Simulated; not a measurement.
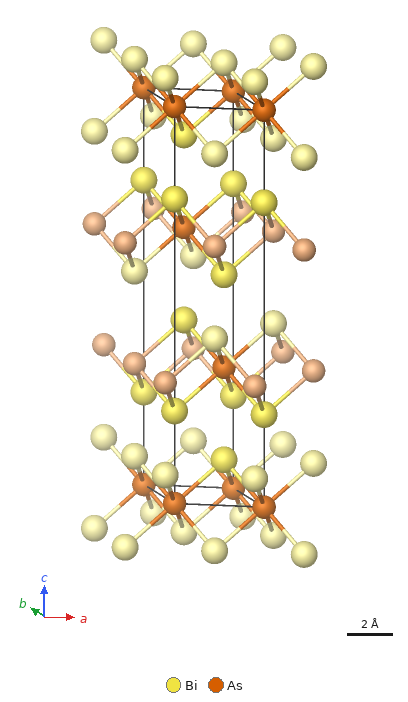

Figure 1. The structure (ball-and-stick view of the cell 3 times as large as that of the calculation, set on its symmetry axes, seen slightly off an axis; neighbours outside the cell are drawn fainter). Near neighbours in the crystal (not all of them lie inside the picture): Bi has 3 As at 3.00 Å; As has 6 Bi at 3.00 Å.

**Bi₂As: single-point calculation**

- system: Bi₂As (R-3m, 3 atoms in the cell)
- method: DFT, PBE, plane waves, PAW, no spin polarisation

The structure was made by swapping elements on the sites of another compound; it need not be a known phase.

### Input file
```yaml
crystal:
  lattice:
    - [2.051592543, 1.184487507, 6.1173065906]
    - [-2.051592543, 1.184487507, 6.1173065906]
    - [0.0, -2.368975014, 6.1173065906]
  atoms:
    - { symbol: Bi, position: [0.7669122122, 0.7669122122, 0.7669122122] }
    - { symbol: Bi, position: [0.2330877878, 0.2330877878, 0.2330877878] }
    - { symbol: As, position: [0.0, 0.0, 0.0] }
basis:
  ecutwfc: 420
kpoints:
  mp_grid: { grid: [12, 12, 12] }
hamiltonian:
  xc: pbe
scf:
  occupations: { method: gaussian, width: 0.1 }
  convergence: { dr2_threshold: 1.0e-11 }
output:
  forces: true
  eigenvalues: true
  stress: true
```

Hardware: 1 thread of Intel Xeon @ 2.50GHz (Skylake/Cascade Lake), 192 GiB of memory available, shared host.

Run as:
```bash
dft run input.yaml --threads 1 --pin off --max-ram 2560MiB --backend cpu --events-out ev --progress --plain --runs-dir out
```

### Log
```
basis.fft_grid_basis auto: the FFT boxes are laid along the combinations [[1, 0, -1], [0, 1, -1], [0, 0, 1]] of the cell's own vectors, 4.103, 4.103 and 6.560 Å long. The dense box has 30×30×45 points. Along the cell's own vectors, as sized, it would have 45×45×45, 2.25 times as many. Of the 12 symmetry operations that the crystal satisfies within crystal.symmetry.tolerance (time reversal apart; of a slab, those that keep its plane) the dense box along the cell's own vectors carries 12, and the one as laid loses 8 of those. basis.fft_grid_basis: typed keeps the cell's own vectors: state it where this run's energies or levels are differenced outside the engine with another run's, or held beside a run that keeps those vectors.
Engine: dft, x86_64-unknown-linux-gnu
Pseudopotentials: kind: paw
Pseudopotential: Bi, paw, valence charge 15, recommended cutoff 420 eV (normal), Bi.paw
Pseudopotential: As, paw, valence charge 15, recommended cutoff 420 eV (normal), As.paw
Functional definition: PBE
  parameter kappa = 0.804
  parameter beta = 0.06672455060314922
  exchange = pbe_x(kappa = kappa, mu = beta*pi^2/3)
  correlation = pbe_c(beta = beta)
Crystal: 3 atoms, lattice volume = 89.193 Å³
Basis set: ecut = 420 eV, 1707 PW (Γ), FFT grids on a1−a3, a2−a3, a3, exchange–correlation on 60×60×90 points (8 copies of the dense FFT grid, shifted against one another)
Bands: 27, of which v1, the nominal top of the filled ones, is band 23 counted from 1 (22 counted from 0)
Symmetry: 12 space group operations
Space group: R-3m (ITA 166), of the structure as read, at distance tolerance 4.5e-5 Å
k-points: 189 of 1728
Non-local potential: Bi, projectors of the file, l = 0: 2, l = 1: 2, l = 2: 2, l = 3: 2
Non-local potential: As, projectors of the file, l = 0: 2, l = 1: 2, l = 2: 3, l = 3: 1
PAW form: soft (Blöchl's): semilocal exchange-correlation on the pseudo side does not see the compensation charge
PAW one-centre angular grid: Bi, 590 points (default); XC on 64 Gauss nodes
PAW one-centre angular grid: As, 590 points (default); XC on 64 Gauss nodes
Initial density: superposition of atomic densities (neutral atoms: chi_scale 0, normalization atom), corrected by the library's trained network
Initial wavefunctions: pseudopotential atomic-orbital guess
Functional: x = pbe(κ = 0.804, μ = 0.2195149727645171), c = pbe(β = 0.06672455060314922)
SCF iter   1: F=—  HF=-29648.910948 eV  |F-HF|=—  |Δ(HF+E_count)|=         —  Δρ=1.48e-3  dr2=2.95e-3  ethr=1.77e-3  ⟨swp⟩=6.1  Hψ=21929  notcnv=0
preconditioner: auto → Kerker (q_TF=auto, 2.434 Å⁻¹)  [metal: Δε(μ)=0.026 eV  Ē_g=18.069 eV  σ=0.100 eV  W_gap=0.14  n_scr=22 (ndim 8)  ℏωp=23.3 eV  f_vac=0.000  D(μ)=1.62/eV (n_scr^D=8)]
SCF iter   2: F=—  HF=-29648.909475 eV  |F-HF|=—  |Δ(HF+E_count)|=   1.47e-3  Δρ=8.47e-4  dr2=8.69e-4  ethr=6.56e-6  ⟨swp⟩=2.1  Hψ=10221  notcnv=0
SCF iter   3: F=—  HF=-29648.909740 eV  |F-HF|=—  |Δ(HF+E_count)|=   2.66e-4  Δρ=2.90e-4  dr2=1.07e-4  ethr=1.93e-6  ⟨swp⟩=2.0  Hψ=9273  notcnv=0
SCF iter   4: F=—  HF=-29648.909735 eV  |F-HF|=—  |Δ(HF+E_count)|=   5.09e-6  Δρ=1.30e-4  dr2=1.45e-5  ethr=2.39e-7  ⟨swp⟩=2.0  Hψ=9295  notcnv=0
SCF iter   5: F=—  HF=-29648.909763 eV  |F-HF|=—  |Δ(HF+E_count)|=   2.79e-5  Δρ=4.94e-5  dr2=3.74e-6  ethr=3.23e-8  ⟨swp⟩=2.5  Hψ=8570  notcnv=0
SCF iter   6: F=—  HF=-29648.909751 eV  |F-HF|=—  |Δ(HF+E_count)|=   1.25e-5  Δρ=1.95e-5  dr2=5.30e-7  ethr=8.31e-9  ⟨swp⟩=2.0  Hψ=9292  notcnv=0
SCF iter   7: F=—  HF=-29648.909751 eV  |F-HF|=—  |Δ(HF+E_count)|=   9.55e-9  Δρ=5.15e-6  dr2=3.89e-8  ethr=1.18e-9  ⟨swp⟩=2.0  Hψ=9279  notcnv=0
SCF iter   8: F=—  HF=-29648.909751 eV  |F-HF|=—  |Δ(HF+E_count)|=   1.16e-8  Δρ=1.49e-6  dr2=2.38e-9  ethr=8.64e-11  ⟨swp⟩=2.3  Hψ=7137  notcnv=0
SCF iter   9: F=—  HF=-29648.909751 eV  |F-HF|=—  |Δ(HF+E_count)|=  4.33e-10  Δρ=4.08e-7  dr2=1.73e-10  ethr=5.29e-12  ⟨swp⟩=2.0  Hψ=9280  notcnv=0
SCF iter  10: F=—  HF=-29648.909751 eV  |F-HF|=—  |Δ(HF+E_count)|=  5.09e-11  Δρ=1.02e-7  dr2=1.22e-11  ethr=1.00e-12  ⟨swp⟩=2.3  Hψ=6617  notcnv=0
SCF iter  11: F=-29648.909751 eV  HF=-29648.909751 eV  |F-HF|=7.28e-12  |Δ(HF+E_count)|=  3.64e-12  Δρ=3.82e-8  dr2=2.91e-12  ethr=1.00e-12  ⟨swp⟩=7.2  Hψ=24323  notcnv=0
SCF 1 converged in 11 iterations: F = -29648.909751 eV  dr2 = 2.91e-12
  greatest PAW one-centre occupation: 0.999 electrons in one spin orbital (limit 2), on the As atom at site 2 (counted from 0), in its partial waves of l = 2
```

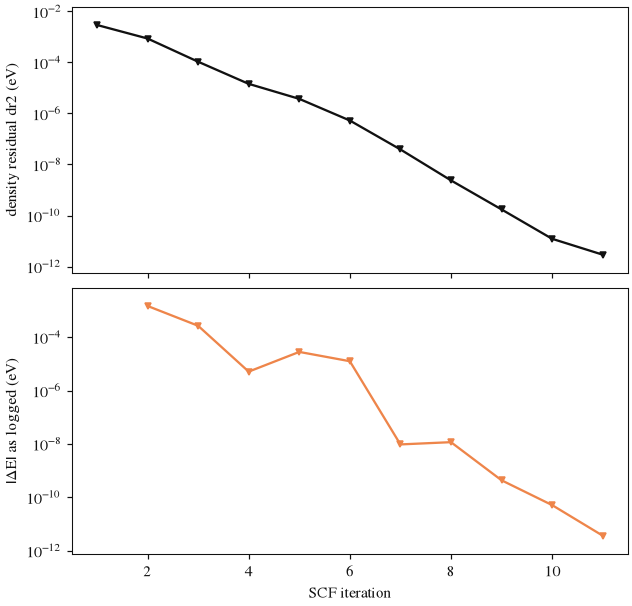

Figure 2. Convergence of the self-consistent field: density residual dr2 and size of the energy change against the SCF iteration. The residual falls at every step.

```
SCF converged after 11 iterations
Free energy (F): -29648.909751 eV
Harris-Foulkes:  -29648.909751 eV  (|F-HF|=7.28e-12)
Internal energy: -29648.901605 eV  (E = F + TS)
E sigma→0 (E₀):  -29648.905678 eV
Entropy (-TS):   -0.008146 eV (-2.715 meV/atom)
Fermi energy:    10.389171 eV
--- Per-component energies (eV) ---
  E_band       = -433.642453
  E_kinetic    = 705.569878
  E_local      = -4798.738349  (includes V_loc(G=0)·N_el)
  E_nonlocal   = 449.189151
  E_hartree    = 1958.225441
  E_xc         = -381.399603
  E_vxc        = -367.131299  (∫ρ·V_xc dr)
  E_paw        = -23160.684802  (= ΣΔE_a)
  E_vpaw       = -338.981858  (= ΣTr[D̂ρ^β])
  E_aug_tail   = -0.000866  (compensation charges beyond the density's cutoff)
  E_ewald      = -4421.062456
  E_smearing   = -0.008146  (= −TS)
  E_closure    = -0.000000  (closes the sum)
  Σ components = -29648.909751   (vs F -29648.909751, Δ=0.00e0)
--- Forces (eV/Å), atoms counted from 1 ---
  atom   1  Bi     0.00000000    -0.00000000     0.00325763
  atom   2  Bi    -0.00000000    -0.00000000    -0.00325763
  atom   3  As     0.00000000    -0.00000000     0.00000000
  max |Σ_I F_I| component: 1.39e-17 eV/Å
--- Stress (GPa, compression-positive) ---
       -0.021033      -0.000000       0.000000
       -0.000000      -0.021033      -0.000000
        0.000000      -0.000000      -0.032555
  P = ⅓ Tr σ = -0.0249 GPa (-0.249 kbar)
--- Band table (eV; the first three rows and the last of 189) ---
  k-point 0: bands = ["-25.3000", "-25.2968", "-25.2968", "-25.2781", "-25.2781", "-12.5970", "-12.5970", "-12.5626", "-12.5626", "-12.5589", "-12.5165", "-12.5143", "-12.5143", "-12.4631", "-12.4631", "-3.1323", "0.0222", "1.0824", "9.3494", "9.5631", "9.5631", "9.6475", "10.8639", "10.8639", "13.4184", "13.4184", "14.9311"]
  k-point 1: bands = ["-25.3000", "-25.2968", "-25.2968", "-25.2781", "-25.2781", "-12.5970", "-12.5963", "-12.5632", "-12.5603", "-12.5559", "-12.5169", "-12.5151", "-12.5140", "-12.4650", "-12.4632", "-3.0577", "0.0299", "1.1287", "8.3272", "9.0765", "9.4099", "10.3830", "10.8105", "11.4207", "13.0461", "13.5270", "14.6207"]
  k-point 2: bands = ["-25.2999", "-25.2968", "-25.2968", "-25.2781", "-25.2779", "-12.5962", "-12.5945", "-12.5652", "-12.5539", "-12.5477", "-12.5187", "-12.5172", "-12.5128", "-12.4701", "-12.4635", "-2.8365", "0.0608", "1.2180", "7.3072", "8.1657", "9.0766", "10.5929", "10.6996", "11.8997", "12.8764", "13.8630", "13.9813"]
  k-point 188: bands = ["-25.3000", "-25.2968", "-25.2968", "-25.2781", "-25.2781", "-12.5917", "-12.5917", "-12.5617", "-12.5584", "-12.5584", "-12.5186", "-12.5186", "-12.5130", "-12.4686", "-12.4686", "-2.4386", "-1.9001", "3.0535", "7.6427", "9.2723", "9.2723", "11.9191", "11.9369", "11.9369", "12.5203", "12.5203", "12.6299"]
```

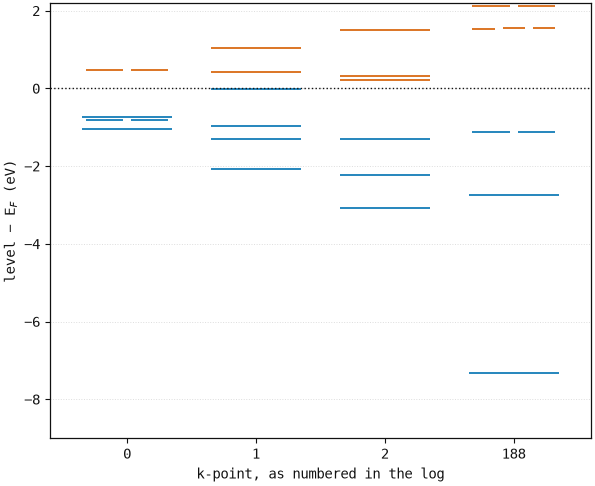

Figure 3. Kohn–Sham levels near the Fermi level (dotted) at the few k-points that the log prints; levels within 0.02 eV of each other stand side by side. The system is metallic on the full mesh.

### Key numbers

- outcome: converged
- space group (tolerance 0.01 Å): R-3m (166)
- electrons treated: 45
- free energy: −29648.9098 eV
- Fermi energy: 10.389 eV
- gap on the k-point mesh: none (metallic)
- pressure: −0.02 GPa
- largest force (length of the vector): 0.003 eV/Å
- wall time: 37 s
- peak memory: 0.66 GiB

### Remarks

Settings chosen away from the usual ones: scf.convergence.dr2_threshold set to 1e-11. Spin–orbit coupling is left out, which matters for Bi.
